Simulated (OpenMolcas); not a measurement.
## Energy and gradient calculation, with input and output: C₂H₄

- system: C₂H₄, SMILES C=C
- method: HF/cc-pVQZ, RHF (OpenMolcas 26.06)

The geometry comes from this level: GFN2-xTB.

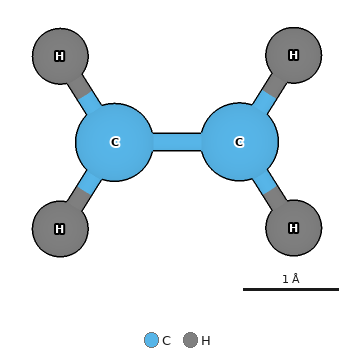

Figure 1. The structure (ball-and-stick view, seen at a tilt). Bond lengths as drawn: C–C 1.32 Å and C–H 1.08 Å.

## Input file
```
* C2H4 Hartree-Fock

&GATEWAY
 BasLib=$CurrDir
 Coord=mol.xyz
 Basis=cc-pVQZ
 Group=NoSym
 RICD

&SEWARD

&SCF
 Thresholds=1e-06 0.001 0.001 0.01
 PrOrbitals=0

&ALASKA
```

## File mol.xyz
```
6

C     -0.086880    -0.636790    -0.142220
C      0.086650     0.636720     0.142160
H      0.031180    -1.409010     0.600400
H     -0.356240    -0.969850    -1.131230
H     -0.029250     1.409080    -0.600620
H      0.354540     0.969850     1.131520
```

Machine: 1 thread of Arm Neoverse V1, 24 GiB of memory available, shared host.

Launched with:
```bash
export MOLCAS_MEM=1860
pymolcas job.inp > job.log
```

## The program's output
```
--- Start Module: gateway ---

                                              &GATEWAY

                       available to each process: 1.9 GB of memory, 1 thread

 Basis Set     1 Label: C.CC-PVQZ
 Basis set is read from library:.
 basistype.tbl is not found

 Basis Set     2 Label: H.CC-PVQZ
 Basis set is read from library:.
 basistype.tbl is not found

++    Symmetry information:
      ---------------------

                    Character Table for C1

                             E
                    a        1  x, y, xy, Rz, z, xz, Ry, yz, Rx, I
--

++    Basis set information:
      ----------------------

      Basis set label: C.CC-PVQZ.........

      Electronic valence basis set:
      ------------------
      Associated Effective Charge   6.000000 au
      Associated Actual Charge      6.000000 au
      Nuclear Model: Point charge

      Shell  nPrim  nBasis  Cartesian Spherical Contaminant
         s      12       5        X
         p       6       4        X
         d       3       3                 X
         f       2       2                 X
         g       1       1                 X

      Basis set label: H.CC-PVQZ.........

      Electronic valence basis set:
      ------------------
      Associated Effective Charge   1.000000 au
      Associated Actual Charge      1.000000 au
      Nuclear Model: Point charge

      Shell  nPrim  nBasis  Cartesian Spherical Contaminant
         s       6       4        X
         p       3       3        X
         d       2       2                 X
         f       1       1                 X
--

++    Molecular structure info:
      -------------------------

                    ************************************************
                    **** Cartesian Coordinates / bohr, angstrom ****
                    ************************************************

     Center  Label                x              y              z                     x              y              z
        1      C1              -0.164179      -1.203359      -0.268757             -0.086880      -0.636790      -0.142220
        2      C2               0.163745       1.203226       0.268643              0.086650       0.636720       0.142160
        3      H3               0.058922      -2.662643       1.134592              0.031180      -1.409010       0.600400
        4      H4              -0.673196      -1.832751      -2.137715             -0.356240      -0.969850      -1.131230
        5      H5              -0.055274       2.662775      -1.135007             -0.029250       1.409080      -0.600620
        6      H6               0.669984       1.832751       2.138263              0.354540       0.969850       1.131520

                    ***************************************
                    *    InterNuclear Distances / bohr    *
                    ***************************************

               1 C1            2 C2            3 H3            4 H4            5 H5            6 H6
    1 C1       0.000000
    2 C2       2.487566        0.000000
    3 H3       2.036829        3.963054        0.000000
    4 H4       2.036722        3.963356        3.454375        0.000000
    5 H5       3.963489        2.036784        5.790009        4.647258        0.000000
    6 H6       3.963273        2.036678        4.646431        5.789993        3.453873        0.000000

                    *******************************************
                    *    InterNuclear Distances / angstrom    *
                    *******************************************

               1 C1            2 C2            3 H3            4 H4            5 H5            6 H6
    1 C1       0.000000
    2 C2       1.316363        0.000000
    3 H3       1.077843        2.097158        0.000000
    4 H4       1.077787        2.097318        1.827977        0.000000
    5 H5       2.097388        1.077820        3.063941        2.459223        0.000000
    6 H6       2.097274        1.077763        2.458785        3.063932        1.827711        0.000000

                    **************************************
                    *    Valence Bond Angles / degree    *
                    **************************************
                          Atom centers                 Phi
                      2 C2       1 C1       3 H3       121.99
                      2 C2       1 C1       4 H4       122.02
                      3 H3       1 C1       4 H4       115.99
                      1 C1       2 C2       5 H5       122.02
                      1 C1       2 C2       6 H6       122.01
                      5 H5       2 C2       6 H6       115.97

           ***************************************************************
           *              Valence Dihedral Angles / degree               *
           ***************************************************************
                    Atom centers                       Phi1     Phi2     Theta
           3 H3       1 C1       2 C2       5 H5        121.99   122.02   179.87
           3 H3       1 C1       2 C2       6 H6        121.99   122.01    -0.05
           4 H4       1 C1       2 C2       5 H5        122.02   122.02    -0.18
           4 H4       1 C1       2 C2       6 H6        122.02   122.01   179.91
--

            Nuclear Potential Energy             33.66584938 au

--- Stop Module: gateway /rc=_RC_ALL_IS_WELL_ ---

--- Start Module: seward ---

                                              &SEWARD

                       available to each process: 1.9 GB of memory, 1 thread

               SEWARD will generate:
                  Multipole Moment integrals up to order  2
                  Kinetic Energy integrals
                  Nuclear Attraction integrals (point charge)
                  One-Electron Hamiltonian integrals
                  Velocity integrals
                  Orbital angular momentum around ( -0.0002  -0.0001  -0.0000 )
                  Velocity quadrupole around ( -0.0002  -0.0001  -0.0000 )
                  RI decomposed two-electron repulsion integrals stored Cholesky style
                   - acCD auxiliary basis
                   - CD Threshold:   1.00E-04

                   Integrals are discarded if absolute value <: 1.00E-14
                   Integral cutoff threshold is set to       <: 1.00E-16

            Nuclear Potential Energy             33.66584938 au

      Basis set specifications :
      Symmetry species         a
      Basis functions          230

--- Stop Module: seward /rc=_RC_ALL_IS_WELL_ ---
--- Module seward spent 13 seconds ---

--- Start Module: scf ---

                                                &SCF

                       available to each process: 1.9 GB of memory, 1 thread

++    Input section:
      --------------

      Header of the integral files:

      Cartesian coordinates in angstrom:
      -----------------------------------------------------
      No.  Label        X            Y            Z
      -----------------------------------------------------
       1   C1        -0.08688000  -0.63679000  -0.14222000
       2   C2         0.08665000   0.63672000   0.14216000
       3   H3         0.03118000  -1.40901000   0.60040000
       4   H4        -0.35624000  -0.96985000  -1.13123000
       5   H5        -0.02925000   1.40908000  -0.60062000
       6   H6         0.35454000   0.96985000   1.13152000
      -----------------------------------------------------
      Nuclear repulsion energy =   33.66584938
--

++    Orbital specifications:
      -----------------------

      Symmetry species               1
                                     a
      Frozen orbitals                0
      Occupied orbitals              8
      Secondary orbitals           222
      Deleted orbitals               0
      Total number of orbitals     230
      Number of basis functions    230
--

      Molecular charge                           0.000

++    Optimization specifications:
      ----------------------------

      SCF Algorithm: LK-RI/DF
      LK screening threshold:                     4.50E-02
      Local-Exchange (LK) algorithm.
       - the density matrix is decomposed
      The actual AO density is used
      Number of density matrices in core                 5
      Maximum number of NDDO SCF iterations            400
      Maximum number of HF SCF iterations              400
      Threshold for SCF energy change             1.00E-06
      Threshold for density matrix                1.00E-03
      Threshold for Fock matrix                   1.00E-03
      Threshold for linear dependence             1.00E-09
      Threshold at which DIIS is turned on        1.50E-01
      Maximum depth in the DIIS procedure                5
      Maximum depth in the BFGS Hessian update          30
      Threshold at which QNR/C2DIIS is turned on  7.50E-02
      Threshold for Norm(delta) (QNR/C2DIIS)      1.00E-02
      All orbitals punched on: SCFORB
--

      Input vectors read from INPORB
      Orbital file label: *Guess orbitals

++ Convergence information
                                   SCF        iterations: Energy and convergence statistics

Iter     Tot. SCF        One-elec.       Two-elec.     Energy      Max Dij or  Max Fij      DNorm      TNorm      AccCon     Time
         Energy          Energy          Energy        Change      Delta Norm                                                in Sec.
   1   -77.885823523  -168.415908870    56.864235969   0.00E+00    1.84E-01*   1.29E-01*    6.06E+00   1.32E+02   None         1.
   2   -78.051895017  -171.422173337    59.704428941  -1.66E-01*   1.34E-01*   4.92E-02*    8.03E+00   1.35E+02   EDIIS        2.
   3   -78.067109385  -170.335346689    58.602387925  -1.52E-02*   2.32E-02*   8.01E-03*    7.80E+00   1.34E+02   c2DIIS       2.
   4   -78.069423020  -170.697755176    58.962482778  -2.31E-03*   9.63E-03    5.89E-03*    7.94E+00   1.34E+02   QNRc2DIIS    2.
   5   -78.069623152  -170.645490915    58.910018384  -2.00E-04*   5.45E-03    1.34E-03*    7.93E+00   1.34E+02   QNRc2DIIS    2.
   6   -78.069656129  -170.663899866    58.928394359  -3.30E-05*   4.69E-04    1.98E-04     7.95E+00   1.34E+02   QNRc2DIIS    2.
   7   -78.069656856  -170.659506015    58.923999780  -7.28E-07    1.72E-04    4.37E-05     7.95E+00   1.34E+02   QNRc2DIIS    2.

       Convergence after   7 Iterations
--

 *****************************************************************************************************************************
 *                                             SCF/KS-DFT Program, Final results                                             *
 *                                                       Final Results                                                       *
 *****************************************************************************************************************************

::    Total SCF energy                                -78.0696568563
      One-electron energy                            -170.6595060151
      Two-electron energy                              58.9239997801
      Nuclear repulsion energy                         33.6658493787
      Kinetic energy (interpolated)                    78.0328282961
      Virial theorem                                    1.0004719624
      Total spin, S(S+1)                                0.0000000000
      Total spin, S                                     0.0000000000
      Max non-diagonal density matrix element           0.0001683125
      Max non-diagonal Fock matrix element              0.0000251586

      No orbitals printed

++    Molecular charges:
      ------------------

      Mulliken charges per centre
      ---------------------------

                C1      C2      H3      H4      H5      H6
      Total    6.2404  6.2404  0.8798  0.8797  0.8798  0.8798

      N-E     -0.2404 -0.2404  0.1202  0.1203  0.1202  0.1202

      Total electronic charge=   16.000000

      Total            charge=   -0.000000
--

++    Molecular properties:
      ---------------------

      Charge (e):
                      =   -0.0000
      Dipole Moment (debye):
      Origin of the operator (angstrom)=   -0.0001   -0.0000   -0.0000
                   X=  4.6140E-04               Y=  8.3017E-05               Z= -7.7408E-05           Total=  4.7516E-04
      Quadrupole Moment (debye*angstrom):
      Origin of the operator (angstrom)=   -0.0001   -0.0000   -0.0000
                  XX= -1.5651E+01              XY=  3.0913E-01              XZ=  7.9937E-01              YY= -1.2132E+01
                  YZ=  2.8938E-03              ZZ= -1.2591E+01
      In traceless form (debye*angstrom)
                  XX= -3.2902E+00              XY=  4.6370E-01              XZ=  1.1991E+00              YY=  1.9892E+00
                  YZ=  4.3407E-03              ZZ=  1.3010E+00
--

--- Stop Module: scf /rc=_RC_ALL_IS_WELL_ ---
--- Module scf spent 12 seconds ---

--- Start Module: alaska ---

                                              &ALASKA

                       available to each process: 1.9 GB of memory, 1 thread

                     Threshold for contributions to the gradient: 1.000E-07

                    ********************************************
                    * Symmetry Adapted Cartesian Displacements *
                    ********************************************

           Irreducible representation : a
           Basis function(s) of irrep: x, y, xy, Rz, z, xz, Ry, yz, Rx, I

 Basis Label        Type   Center Phase
   1   C1           x         1     1
   2   C1           y         1     1
   3   C1           z         1     1
   4   C2           x         2     1
   5   C2           y         2     1
   6   C2           z         2     1
   7   H3           x         3     1
   8   H3           y         3     1
   9   H3           z         3     1
  10   H4           x         4     1
  11   H4           y         4     1
  12   H4           z         4     1
  13   H5           x         5     1
  14   H5           y         5     1
  15   H5           z         5     1
  16   H6           x         6     1
  17   H6           y         6     1
  18   H6           z         6     1

                     No automatic utilization of translational and rotational invariance of the energy is employed.

 RI-ERI gradients!

 **************************************************
 *              Molecular gradients               *
 **************************************************

  Irreducible representation: a
 ------------------------------------------------------------------------------------------
                              X                       Y                       Z
 ------------------------------------------------------------------------------------------
  C1                1.13405558112567E-04    2.85827790735382E-04   -1.17138585136178E-05
  C2               -1.64976899981073E-04   -3.14124759655421E-04    2.99750129251208E-06
  H3                1.13368266648400E-04   -2.86700992254474E-03    1.14694008727501E-03
  H4               -8.05244582063103E-04   -1.99991087047224E-03   -2.18311039017305E-03
  H5                9.02947640201435E-05    2.87102985554633E-03   -1.14384700216608E-03
  H6                6.53152891959330E-04    2.02418791847392E-03    2.18873366180894E-03
 ------------------------------------------------------------------------------------------

--- Stop Module: alaska /rc=_RC_ALL_IS_WELL_ ---
--- Module alaska spent 10 seconds ---

.##################.
.# Happy landing! #.
.##################.

    Timing: Wall=37.44 User=34.24 System=3.11
```

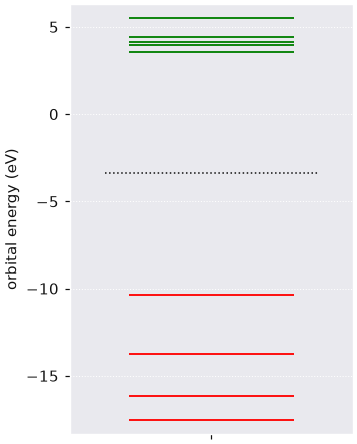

Figure 2. Orbital energies near the frontier; the dotted line parts filled from empty levels, and levels within 0.02 eV of each other stand side by side. Highest filled −10.36 eV, lowest empty 3.57 eV, 13.93 eV apart.

## Summary

```csv
quantity,value
outcome,converged
total energy,−78.069657 hartree
basis functions,230
largest force,0.159 eV/Å
HOMO,−10.36 eV
LUMO,3.57 eV
dipole moment,0.00 debye
wall time,38 s
peak memory,1.1 GiB
```
